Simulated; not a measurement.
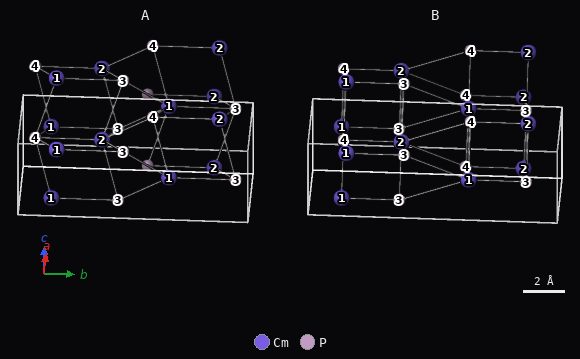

Two geometries of solid CmP (built on the CrB type) (coarse preliminary run), drawn at one scale. One is the start of a relaxation, the other its converged end. The picture is a ball-and-stick view of the conventional cell (2 times the calculation's cell), repeated 1 × 1 × 2 with one cell outlined, seen from a free direction. Lengths and directions refer to the drawn axes.

Theory: DFT PBEsol, scalar-relativistic, plane waves, PAW. Set-up: plane-wave cutoff 420 eV; k-point mesh 6 × 6 × 4; occupations gaussian; smearing width 0.05 eV; collinear spin; cell relaxed at fixed volume; force threshold 0.04 eV/Å; at most 40 steps.

### Which one is relaxed?

Structure B is the relaxed one. The largest moves relative to the cell, 0.85 Å, are those of P3 and P4. P3 goes along −b. By element the largest moves are P 0.85 Å, Cm 0.13 Å. The drawn cell changes at constant volume: a 4.280 → 3.950 Å (−7.7 %), b 11.311 → 12.264 Å (+8.4 %), c 4.218 → 4.216 Å (−0.1 %). Near-neighbour distances that change, for instance: P3–P4 2.558 → 3.886 Å, Cm1–P3 3.191 → 3.832 Å, Cm1–P3 (another image) 3.289 → 2.848 Å, Cm1–P4 3.142 → 2.889 Å. Among the angles between lasting bonds that change: Cm1–P4–Cm1 146.0° → 179.2°, P4–Cm1–P4 146.0° → 179.2°, P3–Cm1–P4 107.0° → 90.4°. The space group stays Cmcm (No. 63). Over 8 accepted moves (9 points after the start) the energy falls by 444 meV per atom. The largest force component goes from 1.1 to 0.0027 eV/Å. Pressure: −12.50 GPa at the start and −6.45 GPa at the end. The SCF was repeated once at an unchanged geometry on a basis and grid sized afresh for the cell, which shifted the energy by 0.6 meV per atom at most. The run may lie on a higher electronic state than the lowest, so the end point isn't shown to be the ground-state structure.

Limits of the set-up: the k-point mesh is coarse for a cell with partly filled bands.

Time and hardware: the PBEsol fixed-volume relaxation behind this (4 atoms in its input) took 67 s of wall time on 4 threads (processor not recorded). Launch command: `dft run input.yaml --threads 4 --pin off --max-ram 4096MiB --backend cpu --events-out ev --progress --plain --runs-dir out`. The program was a development build.
